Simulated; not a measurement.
**Molecular dynamics, with input and output: CH6BFO (part 1 of 5)**

- system: CH6BFO
- method: RHF/def2-SVP

It belongs to a series of runs on one base structure; here: dynamics from the highest image of the converged band. Figures and captions count atoms from 1; the log counts them from 0 in places.

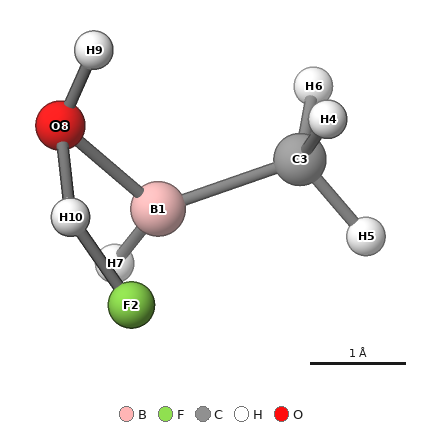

**Figure 1.** The starting structure (ball-and-stick view, seen at a tilt; atoms are numbered from 1 in the order of the input).

### Input file
```yaml
crystal:
  periodic: [false, false, false]
  atoms:
    - { symbol: B, position_ang: [0.030529, 0.565926, -0.087513] }
    - { symbol: F, position_ang: [-0.512094, -0.573536, 1.032649] }
    - { symbol: C, position_ang: [1.390534, 0.0828, -0.733847] }
    - { symbol: H, position_ang: [2.137179, -0.21518, 0.008755] }
    - { symbol: H, position_ang: [1.222333, -0.768661, -1.396217] }
    - { symbol: H, position_ang: [1.820148, 0.883464, -1.34449] }
    - { symbol: H, position_ang: [-0.925557, 0.840744, -0.750037] }
    - { symbol: O, position_ang: [0.145785, 1.447141, 1.140379] }
    - { symbol: H, position_ang: [1.03523, 1.638116, 1.402732] }
    - { symbol: H, position_ang: [-0.269087, 0.395686, 1.555189] }
basis:
  gaussian: { orbitals: def2-SVP }
hamiltonian:
  xc: hf
md:
  timestep: 0.5
  n_steps: 200
  ensemble: nve
  temperature: 100.0
  initial_velocities: maxwell_boltzmann
  seed: 9455
```

Run on 1 thread of Intel Xeon (Granite Rapids), 32 GiB of memory available, shared host.

Run as:
```bash
dft run input.yaml --threads 1 --pin off --max-ram 2048MiB --backend cpu --events-out ev --progress --plain --runs-dir out
```

### What the program printed
```
Engine: dft, x86_64-unknown-linux-gnu
Functional definition: HF
  exchange = exact_x
  correlation = 0
942 factors; integrals over basis functions are off by at most 3.7e-4 eV
mean field evaluation 1: about -6532.4463 eV, gradient 3.5e1 eV
mean field evaluation 2: about -6532.5631 eV, gradient 3.6e1 eV
mean field evaluation 4: about -6535.3946 eV, gradient 3.1e0 eV
mean field evaluation 8: about -6535.4315 eV, gradient 1.3e-4 eV
mean field -6535.43154743 eV, -240.1726794933 hartree, gradient 2.0e-5 eV, S^2 0.000000; 0 other end points of the search recorded, 0 dependent functions left out
the calculation of the forces begins
reference -6535.43154743 eV, -240.1726794933 hartree; 17, 17 occupied and 69, 69 virtual orbitals, 942 factors
md step     0: t =     0.00 fs  T =   100.0 K  F+E_penalty+E_count = -6535.43154743 eV  E_kin = 0.103408 eV  conserved = -6535.32813943 eV  (34 SCF iters)
these checks for a lower state are left out or cut short: starts, cluster_reference, orbital_swaps, neighbouring_geometries, increment
942 factors; integrals over basis functions are off by at most 3.6e-4 eV
mean field evaluation 16: about -6535.4291 eV, gradient 6.6e-3 eV
mean field -6535.42909992 eV, -240.1725895491 hartree, gradient 6.8e-5 eV, S^2 0.000000; 0 other end points of the search recorded, 0 dependent functions left out
the calculation of the forces begins
reference -6535.42909992 eV, -240.1725895491 hartree; 17, 17 occupied and 69, 69 virtual orbitals, 942 factors
md step     1: t =     0.50 fs  T =    97.7 K  F+E_penalty+E_count = -6535.42909992 eV  E_kin = 0.101008 eV  conserved = -6535.32809205 eV  (34 SCF iters)
[... from here on the SCF iterations and repeated set-up lines of each step are left out, up to the last step ...]
md step     2: t =     1.00 fs  T =    91.5 K  F+E_penalty+E_count = -6535.42253842 eV  E_kin = 0.094581 eV  conserved = -6535.32795760 eV  (34 SCF iters)
md step     3: t =     1.50 fs  T =    83.3 K  F+E_penalty+E_count = -6535.41397643 eV  E_kin = 0.086189 eV  conserved = -6535.32778744 eV  (33 SCF iters)
md step     4: t =     2.00 fs  T =    75.8 K  F+E_penalty+E_count = -6535.40607508 eV  E_kin = 0.078428 eV  conserved = -6535.32764753 eV  (34 SCF iters)
md step     5: t =     2.50 fs  T =    71.0 K  F+E_penalty+E_count = -6535.40101777 eV  E_kin = 0.073427 eV  conserved = -6535.32759042 eV  (33 SCF iters)
md step     6: t =     3.00 fs  T =    69.7 K  F+E_penalty+E_count = -6535.39969904 eV  E_kin = 0.072068 eV  conserved = -6535.32763146 eV  (34 SCF iters)
md step     7: t =     3.50 fs  T =    71.3 K  F+E_penalty+E_count = -6535.40149107 eV  E_kin = 0.073749 eV  conserved = -6535.32774172 eV  (33 SCF iters)
md step     8: t =     4.00 fs  T =    74.3 K  F+E_penalty+E_count = -6535.40469086 eV  E_kin = 0.076828 eV  conserved = -6535.32786296 eV  (33 SCF iters)
md step     9: t =     4.50 fs  T =    76.9 K  F+E_penalty+E_count = -6535.40741488 eV  E_kin = 0.079477 eV  conserved = -6535.32793788 eV  (34 SCF iters)
md step    10: t =     5.00 fs  T =    77.9 K  F+E_penalty+E_count = -6535.40848277 eV  E_kin = 0.080545 eV  conserved = -6535.32793788 eV  (34 SCF iters)
md step    11: t =     5.50 fs  T =    77.4 K  F+E_penalty+E_count = -6535.40786589 eV  E_kin = 0.079993 eV  conserved = -6535.32787260 eV  (34 SCF iters)
md step    12: t =     6.00 fs  T =    76.2 K  F+E_penalty+E_count = -6535.40655380 eV  E_kin = 0.078777 eV  conserved = -6535.32777633 eV  (33 SCF iters)
md step    13: t =     6.50 fs  T =    75.8 K  F+E_penalty+E_count = -6535.40603963 eV  E_kin = 0.078357 eV  conserved = -6535.32768305 eV  (34 SCF iters)
md step    14: t =     7.00 fs  T =    77.6 K  F+E_penalty+E_count = -6535.40780427 eV  E_kin = 0.080198 eV  conserved = -6535.32760623 eV  (34 SCF iters)
md step    15: t =     7.50 fs  T =    82.7 K  F+E_penalty+E_count = -6535.41308528 eV  E_kin = 0.085543 eV  conserved = -6535.32754196 eV  (34 SCF iters)
md step    16: t =     8.00 fs  T =    92.3 K  F+E_penalty+E_count = -6535.42292196 eV  E_kin = 0.095440 eV  conserved = -6535.32748218 eV  (34 SCF iters)
md step    17: t =     8.50 fs  T =   107.2 K  F+E_penalty+E_count = -6535.43827304 eV  E_kin = 0.110844 eV  conserved = -6535.32742868 eV  (34 SCF iters)
md step    18: t =     9.00 fs  T =   128.2 K  F+E_penalty+E_count = -6535.46000287 eV  E_kin = 0.132607 eV  conserved = -6535.32739604 eV  (34 SCF iters)
md step    19: t =     9.50 fs  T =   156.0 K  F+E_penalty+E_count = -6535.48868636 eV  E_kin = 0.161280 eV  conserved = -6535.32740660 eV  (34 SCF iters)
md step    20: t =    10.00 fs  T =   190.3 K  F+E_penalty+E_count = -6535.52430618 eV  E_kin = 0.196821 eV  conserved = -6535.32748530 eV  (54 SCF iters)
md step    21: t =    10.50 fs  T =   230.4 K  F+E_penalty+E_count = -6535.56592448 eV  E_kin = 0.238266 eV  conserved = -6535.32765848 eV  (33 SCF iters)
md step    22: t =    11.00 fs  T =   274.1 K  F+E_penalty+E_count = -6535.61136380 eV  E_kin = 0.283417 eV  conserved = -6535.32794691 eV  (35 SCF iters)
md step    23: t =    11.50 fs  T =   317.8 K  F+E_penalty+E_count = -6535.65700035 eV  E_kin = 0.328660 eV  conserved = -6535.32834045 eV  (35 SCF iters)
md step    24: t =    12.00 fs  T =   357.2 K  F+E_penalty+E_count = -6535.69806428 eV  E_kin = 0.369326 eV  conserved = -6535.32873807 eV  (35 SCF iters)
md step    25: t =    12.50 fs  T =   388.1 K  F+E_penalty+E_count = -6535.73024359 eV  E_kin = 0.401342 eV  conserved = -6535.32890139 eV  (35 SCF iters)
md step    26: t =    13.00 fs  T =   410.5 K  F+E_penalty+E_count = -6535.75307400 eV  E_kin = 0.424524 eV  conserved = -6535.32855045 eV  (35 SCF iters)
md step    27: t =    13.50 fs  T =   431.1 K  F+E_penalty+E_count = -6535.77348138 eV  E_kin = 0.445779 eV  conserved = -6535.32770196 eV  (37 SCF iters)
md step    28: t =    14.00 fs  T =   462.1 K  F+E_penalty+E_count = -6535.80475877 eV  E_kin = 0.477798 eV  conserved = -6535.32696072 eV  (37 SCF iters)
md step    29: t =    14.50 fs  T =   513.0 K  F+E_penalty+E_count = -6535.85757582 eV  E_kin = 0.530441 eV  conserved = -6535.32713512 eV  (37 SCF iters)
md step    30: t =    15.00 fs  T =   580.8 K  F+E_penalty+E_count = -6535.92894679 eV  E_kin = 0.600641 eV  conserved = -6535.32830530 eV  (37 SCF iters)
md step    31: t =    15.50 fs  T =   649.8 K  F+E_penalty+E_count = -6536.00159800 eV  E_kin = 0.671974 eV  conserved = -6535.32962377 eV  (35 SCF iters)
md step    32: t =    16.00 fs  T =   702.0 K  F+E_penalty+E_count = -6536.05611194 eV  E_kin = 0.725907 eV  conserved = -6535.33020506 eV  (36 SCF iters)
md step    33: t =    16.50 fs  T =   729.1 K  F+E_penalty+E_count = -6536.08383682 eV  E_kin = 0.753985 eV  conserved = -6535.32985183 eV  (35 SCF iters)
md step    34: t =    17.00 fs  T =   736.2 K  F+E_penalty+E_count = -6536.09022480 eV  E_kin = 0.761290 eV  conserved = -6535.32893444 eV  (36 SCF iters)
md step    35: t =    17.50 fs  T =   736.6 K  F+E_penalty+E_count = -6536.08964010 eV  E_kin = 0.761695 eV  conserved = -6535.32794559 eV  (35 SCF iters)
md step    36: t =    18.00 fs  T =   745.2 K  F+E_penalty+E_count = -6536.09784833 eV  E_kin = 0.770605 eV  conserved = -6535.32724312 eV  (36 SCF iters)
md step    37: t =    18.50 fs  T =   772.9 K  F+E_penalty+E_count = -6536.12623284 eV  E_kin = 0.799215 eV  conserved = -6535.32701734 eV  (36 SCF iters)
md step    38: t =    19.00 fs  T =   823.2 K  F+E_penalty+E_count = -6536.17856144 eV  E_kin = 0.851225 eV  conserved = -6535.32733686 eV  (35 SCF iters)
md step    39: t =    19.50 fs  T =   891.3 K  F+E_penalty+E_count = -6536.24980131 eV  E_kin = 0.921628 eV  conserved = -6535.32817339 eV  (35 SCF iters)
md step    40: t =    20.00 fs  T =   964.5 K  F+E_penalty+E_count = -6536.32669916 eV  E_kin = 0.997337 eV  conserved = -6535.32936242 eV  (36 SCF iters)
md step    41: t =    20.50 fs  T =  1025.3 K  F+E_penalty+E_count = -6536.39071302 eV  E_kin = 1.060199 eV  conserved = -6535.33051355 eV  (35 SCF iters)
md step    42: t =    21.00 fs  T =  1057.4 K  F+E_penalty+E_count = -6536.42446222 eV  E_kin = 1.093475 eV  conserved = -6535.33098718 eV  (36 SCF iters)
md step    43: t =    21.50 fs  T =  1055.4 K  F+E_penalty+E_count = -6536.42153652 eV  E_kin = 1.091332 eV  conserved = -6535.33020459 eV  (36 SCF iters)
md step    44: t =    22.00 fs  T =  1031.0 K  F+E_penalty+E_count = -6536.39449309 eV  E_kin = 1.066103 eV  conserved = -6535.32839001 eV  (35 SCF iters)
md step    45: t =    22.50 fs  T =  1009.2 K  F+E_penalty+E_count = -6536.37049082 eV  E_kin = 1.043542 eV  conserved = -6535.32694874 eV  (35 SCF iters)
md step    46: t =    23.00 fs  T =  1009.0 K  F+E_penalty+E_count = -6536.37068235 eV  E_kin = 1.043422 eV  conserved = -6535.32726029 eV  (35 SCF iters)
md step    47: t =    23.50 fs  T =  1026.9 K  F+E_penalty+E_count = -6536.39091813 eV  E_kin = 1.061932 eV  conserved = -6535.32898591 eV  (35 SCF iters)
md step    48: t =    24.00 fs  T =  1040.4 K  F+E_penalty+E_count = -6536.40635469 eV  E_kin = 1.075832 eV  conserved = -6535.33052284 eV  (34 SCF iters)
md step    49: t =    24.50 fs  T =  1028.2 K  F+E_penalty+E_count = -6536.39407084 eV  E_kin = 1.063232 eV  conserved = -6535.33083892 eV  (32 SCF iters)
md step    50: t =    25.00 fs  T =   985.2 K  F+E_penalty+E_count = -6536.34879321 eV  E_kin = 1.018731 eV  conserved = -6535.33006231 eV  (32 SCF iters)
md step    51: t =    25.50 fs  T =   921.9 K  F+E_penalty+E_count = -6536.28209748 eV  E_kin = 0.953271 eV  conserved = -6535.32882605 eV  (55 SCF iters)
md step    52: t =    26.00 fs  T =   856.4 K  F+E_penalty+E_count = -6536.21325954 eV  E_kin = 0.885587 eV  conserved = -6535.32767283 eV  (33 SCF iters)
md step    53: t =    26.50 fs  T =   806.3 K  F+E_penalty+E_count = -6536.16065522 eV  E_kin = 0.833740 eV  conserved = -6535.32691506 eV  (32 SCF iters)
md step    54: t =    27.00 fs  T =   783.1 K  F+E_penalty+E_count = -6536.13645423 eV  E_kin = 0.809747 eV  conserved = -6535.32670753 eV  (33 SCF iters)
md step    55: t =    27.50 fs  T =   789.9 K  F+E_penalty+E_count = -6536.14393366 eV  E_kin = 0.816825 eV  conserved = -6535.32710855 eV  (32 SCF iters)
md step    56: t =    28.00 fs  T =   820.6 K  F+E_penalty+E_count = -6536.17663708 eV  E_kin = 0.848587 eV  conserved = -6535.32805053 eV  (32 SCF iters)
md step    57: t =    28.50 fs  T =   861.3 K  F+E_penalty+E_count = -6536.21983707 eV  E_kin = 0.890611 eV  conserved = -6535.32922608 eV  (31 SCF iters)
md step    58: t =    29.00 fs  T =   895.3 K  F+E_penalty+E_count = -6536.25584972 eV  E_kin = 0.925846 eV  conserved = -6535.33000342 eV  (32 SCF iters)
md step    59: t =    29.50 fs  T =   913.2 K  F+E_penalty+E_count = -6536.27394422 eV  E_kin = 0.944286 eV  conserved = -6535.32965847 eV  (32 SCF iters)
md step    60: t =    30.00 fs  T =   921.1 K  F+E_penalty+E_count = -6536.28059555 eV  E_kin = 0.952439 eV  conserved = -6535.32815614 eV  (31 SCF iters)
md step    61: t =    30.50 fs  T =   939.8 K  F+E_penalty+E_count = -6536.29865885 eV  E_kin = 0.971874 eV  conserved = -6535.32678438 eV  (32 SCF iters)
md step    62: t =    31.00 fs  T =   987.2 K  F+E_penalty+E_count = -6536.34800107 eV  E_kin = 1.020879 eV  conserved = -6535.32712246 eV  (37 SCF iters)
md step    63: t =    31.50 fs  T =  1058.2 K  F+E_penalty+E_count = -6536.42326989 eV  E_kin = 1.094233 eV  conserved = -6535.32903729 eV  (36 SCF iters)
md step    64: t =    32.00 fs  T =  1126.5 K  F+E_penalty+E_count = -6536.49576627 eV  E_kin = 1.164935 eV  conserved = -6535.33083104 eV  (36 SCF iters)
md step    65: t =    32.50 fs  T =  1166.5 K  F+E_penalty+E_count = -6536.53749562 eV  E_kin = 1.206206 eV  conserved = -6535.33129012 eV  (36 SCF iters)
md step    66: t =    33.00 fs  T =  1169.3 K  F+E_penalty+E_count = -6536.53968334 eV  E_kin = 1.209158 eV  conserved = -6535.33052489 eV  (36 SCF iters)
md step    67: t =    33.50 fs  T =  1144.3 K  F+E_penalty+E_count = -6536.51252040 eV  E_kin = 1.183254 eV  conserved = -6535.32926600 eV  (36 SCF iters)
md step    68: t =    34.00 fs  T =  1108.8 K  F+E_penalty+E_count = -6536.47471935 eV  E_kin = 1.146581 eV  conserved = -6535.32813828 eV  (36 SCF iters)
md step    69: t =    34.50 fs  T =  1079.4 K  F+E_penalty+E_count = -6536.44366002 eV  E_kin = 1.116189 eV  conserved = -6535.32747066 eV  (36 SCF iters)
md step    70: t =    35.00 fs  T =  1066.0 K  F+E_penalty+E_count = -6536.42975278 eV  E_kin = 1.102371 eV  conserved = -6535.32738139 eV  (37 SCF iters)
md step    71: t =    35.50 fs  T =  1069.9 K  F+E_penalty+E_count = -6536.43424326 eV  E_kin = 1.106373 eV  conserved = -6535.32787011 eV  (37 SCF iters)
md step    72: t =    36.00 fs  T =  1083.5 K  F+E_penalty+E_count = -6536.44922784 eV  E_kin = 1.120419 eV  conserved = -6535.32880891 eV  (37 SCF iters)
md step    73: t =    36.50 fs  T =  1092.8 K  F+E_penalty+E_count = -6536.45995221 eV  E_kin = 1.130076 eV  conserved = -6535.32987597 eV  (37 SCF iters)
md step    74: t =    37.00 fs  T =  1083.2 K  F+E_penalty+E_count = -6536.45054707 eV  E_kin = 1.120115 eV  conserved = -6535.33043190 eV  (37 SCF iters)
md step    75: t =    37.50 fs  T =  1048.5 K  F+E_penalty+E_count = -6536.41398070 eV  E_kin = 1.084208 eV  conserved = -6535.32977232 eV  (37 SCF iters)
md step    76: t =    38.00 fs  T =  1000.0 K  F+E_penalty+E_count = -6536.36194893 eV  E_kin = 1.034045 eV  conserved = -6535.32790417 eV  (37 SCF iters)
md step    77: t =    38.50 fs  T =   964.4 K  F+E_penalty+E_count = -6536.32343750 eV  E_kin = 0.997288 eV  conserved = -6535.32614989 eV  (37 SCF iters)
md step    78: t =    39.00 fs  T =   965.5 K  F+E_penalty+E_count = -6536.32460310 eV  E_kin = 0.998444 eV  conserved = -6535.32615918 eV  (36 SCF iters)
md step    79: t =    39.50 fs  T =  1003.3 K  F+E_penalty+E_count = -6536.36534602 eV  E_kin = 1.037451 eV  conserved = -6535.32789508 eV  (36 SCF iters)
md step    80: t =    40.00 fs  T =  1054.1 K  F+E_penalty+E_count = -6536.41976615 eV  E_kin = 1.090052 eV  conserved = -6535.32971402 eV  (36 SCF iters)
md step    81: t =    40.50 fs  T =  1091.9 K  F+E_penalty+E_count = -6536.45950776 eV  E_kin = 1.129141 eV  conserved = -6535.33036708 eV  (36 SCF iters)
md step    82: t =    41.00 fs  T =  1105.3 K  F+E_penalty+E_count = -6536.47285537 eV  E_kin = 1.142983 eV  conserved = -6535.32987194 eV  (36 SCF iters)
md step    83: t =    41.50 fs  T =  1099.6 K  F+E_penalty+E_count = -6536.46589833 eV  E_kin = 1.137035 eV  conserved = -6535.32886348 eV  (36 SCF iters)
md step    84: t =    42.00 fs  T =  1088.6 K  F+E_penalty+E_count = -6536.45355853 eV  E_kin = 1.125653 eV  conserved = -6535.32790520 eV  (36 SCF iters)
md step    85: t =    42.50 fs  T =  1086.3 K  F+E_penalty+E_count = -6536.45067966 eV  E_kin = 1.123363 eV  conserved = -6535.32731628 eV  (36 SCF iters)
md step    86: t =    43.00 fs  T =  1101.7 K  F+E_penalty+E_count = -6536.46653381 eV  E_kin = 1.139280 eV  conserved = -6535.32725393 eV  (38 SCF iters)
md step    87: t =    43.50 fs  T =  1135.5 K  F+E_penalty+E_count = -6536.50202836 eV  E_kin = 1.174248 eV  conserved = -6535.32778032 eV  (37 SCF iters)
md step    88: t =    44.00 fs  T =  1179.7 K  F+E_penalty+E_count = -6536.54875861 eV  E_kin = 1.219929 eV  conserved = -6535.32882920 eV  (37 SCF iters)
md step    89: t =    44.50 fs  T =  1218.8 K  F+E_penalty+E_count = -6536.59043457 eV  E_kin = 1.260351 eV  conserved = -6535.33008311 eV  (37 SCF iters)
md step    90: t =    45.00 fs  T =  1235.4 K  F+E_penalty+E_count = -6536.60836477 eV  E_kin = 1.277480 eV  conserved = -6535.33088433 eV  (37 SCF iters)
md step    91: t =    45.50 fs  T =  1219.7 K  F+E_penalty+E_count = -6536.59178003 eV  E_kin = 1.261306 eV  conserved = -6535.33047440 eV  (38 SCF iters)
md step    92: t =    46.00 fs  T =  1179.6 K  F+E_penalty+E_count = -6536.54861663 eV  E_kin = 1.219829 eV  conserved = -6535.32878741 eV  (38 SCF iters)
md step    93: t =    46.50 fs  T =  1139.2 K  F+E_penalty+E_count = -6536.50512517 eV  E_kin = 1.178029 eV  conserved = -6535.32709612 eV  (37 SCF iters)
md step    94: t =    47.00 fs  T =  1121.4 K  F+E_penalty+E_count = -6536.48660464 eV  E_kin = 1.159594 eV  conserved = -6535.32701053 eV  (38 SCF iters)
md step    95: t =    47.50 fs  T =  1127.6 K  F+E_penalty+E_count = -6536.49456763 eV  E_kin = 1.166070 eV  conserved = -6535.32849763 eV  (38 SCF iters)
md step    96: t =    48.00 fs  T =  1138.3 K  F+E_penalty+E_count = -6536.50707595 eV  E_kin = 1.177083 eV  conserved = -6535.32999245 eV  (36 SCF iters)
md step    97: t =    48.50 fs  T =  1132.0 K  F+E_penalty+E_count = -6536.50089227 eV  E_kin = 1.170537 eV  conserved = -6535.33035535 eV  (37 SCF iters)
md step    98: t =    49.00 fs  T =  1101.7 K  F+E_penalty+E_count = -6536.46894871 eV  E_kin = 1.139283 eV  conserved = -6535.32966601 eV  (37 SCF iters)
md step    99: t =    49.50 fs  T =  1056.0 K  F+E_penalty+E_count = -6536.42053211 eV  E_kin = 1.091973 eV  conserved = -6535.32855946 eV  (38 SCF iters)
md step   100: t =    50.00 fs  T =  1010.2 K  F+E_penalty+E_count = -6536.37224528 eV  E_kin = 1.044672 eV  conserved = -6535.32757296 eV  (37 SCF iters)
md step   101: t =    50.50 fs  T =   979.1 K  F+E_penalty+E_count = -6536.33947447 eV  E_kin = 1.012474 eV  conserved = -6535.32700027 eV  (37 SCF iters)
md step   102: t =    51.00 fs  T =   971.2 K  F+E_penalty+E_count = -6536.33131708 eV  E_kin = 1.004345 eV  conserved = -6535.32697230 eV  (38 SCF iters)
md step   103: t =    51.50 fs  T =   987.1 K  F+E_penalty+E_count = -6536.34822989 eV  E_kin = 1.020713 eV  conserved = -6535.32751643 eV  (35 SCF iters)
md step   104: t =    52.00 fs  T =  1018.4 K  F+E_penalty+E_count = -6536.38163959 eV  E_kin = 1.053114 eV  conserved = -6535.32852594 eV  (38 SCF iters)
md step   105: t =    52.50 fs  T =  1050.5 K  F+E_penalty+E_count = -6536.41597392 eV  E_kin = 1.086314 eV  conserved = -6535.32965943 eV  (37 SCF iters)
md step   106: t =    53.00 fs  T =  1067.8 K  F+E_penalty+E_count = -6536.43445410 eV  E_kin = 1.104167 eV  conserved = -6535.33028716 eV  (38 SCF iters)
md step   107: t =    53.50 fs  T =  1062.9 K  F+E_penalty+E_count = -6536.42890016 eV  E_kin = 1.099140 eV  conserved = -6535.32976028 eV  (38 SCF iters)
md step   108: t =    54.00 fs  T =  1045.1 K  F+E_penalty+E_count = -6536.40882259 eV  E_kin = 1.080667 eV  conserved = -6535.32815603 eV  (37 SCF iters)
md step   109: t =    54.50 fs  T =  1036.9 K  F+E_penalty+E_count = -6536.39900743 eV  E_kin = 1.072248 eV  conserved = -6535.32675949 eV  (38 SCF iters)
md step   110: t =    55.00 fs  T =  1057.2 K  F+E_penalty+E_count = -6536.42020756 eV  E_kin = 1.093219 eV  conserved = -6535.32698886 eV  (38 SCF iters)
md step   111: t =    55.50 fs  T =  1102.8 K  F+E_penalty+E_count = -6536.46900556 eV  E_kin = 1.140342 eV  conserved = -6535.32866307 eV  (38 SCF iters)
md step   112: t =    56.00 fs  T =  1150.7 K  F+E_penalty+E_count = -6536.52025115 eV  E_kin = 1.189956 eV  conserved = -6535.33029491 eV  (38 SCF iters)
md step   113: t =    56.50 fs  T =  1177.3 K  F+E_penalty+E_count = -6536.54831021 eV  E_kin = 1.217458 eV  conserved = -6535.33085210 eV  (32 SCF iters)
md step   114: t =    57.00 fs  T =  1172.7 K  F+E_penalty+E_count = -6536.54307746 eV  E_kin = 1.212702 eV  conserved = -6535.33037576 eV  (32 SCF iters)
md step   115: t =    57.50 fs  T =  1142.3 K  F+E_penalty+E_count = -6536.51062857 eV  E_kin = 1.181240 eV  conserved = -6535.32938810 eV  (32 SCF iters)
md step   116: t =    58.00 fs  T =  1099.9 K  F+E_penalty+E_count = -6536.46577438 eV  E_kin = 1.137412 eV  conserved = -6535.32836234 eV  (33 SCF iters)
md step   117: t =    58.50 fs  T =  1060.7 K  F+E_penalty+E_count = -6536.42450902 eV  E_kin = 1.096900 eV  conserved = -6535.32760950 eV  (33 SCF iters)
```

Time and hardware: the run behind this (10 atoms in its input) took 2.6 min of wall time on one thread of Intel Xeon 6975P-C (Granite Rapids). The machine was shared, and the program was a development build.
